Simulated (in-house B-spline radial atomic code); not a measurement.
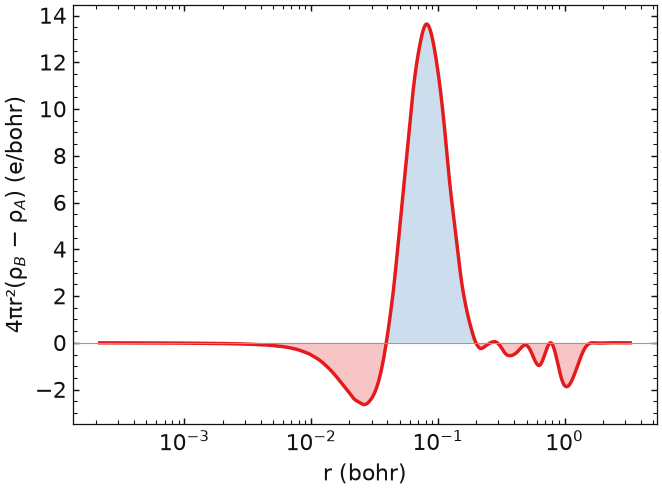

The neptunium ion Np⁷¹⁺ was computed in two configurations: [Ar] 3d3 7p1 (3d5/2: 3, 7p3/2: 1); [Ne] 3s2 3p5 3d5 (3p1/2: 2, 3p3/2: 3, 3d3/2: 4, 3d5/2: 1). All numbers are computed, not measured: Dirac-Hartree-Fock, average of configuration, Fermi nucleus, basis-set limit (an in-house B-spline radial code).

The plot shows the radial density of run B less that of run A; on the logarithmic r axis, areas aren't charges.

### Which run is A and which is B? Where does the charge move?

A is [Ar] 3d3 7p1 (3d5/2: 3, 7p3/2: 1); B is [Ne] 3s2 3p5 3d5 (3p1/2: 2, 3p3/2: 3, 3d3/2: 4, 3d5/2: 1). B holds 1.0 electrons more than A where the difference is positive (most at r = 0.081 bohr) and 1.0 electrons fewer where it is negative (most at r = 0.026 bohr), with no net change. The energy of B less that of A is −7376 eV.

Time and hardware: of two timed runs behind this, the shorter took 0.36 s of wall time and the longer 0.4 s, on one thread (processor not recorded).
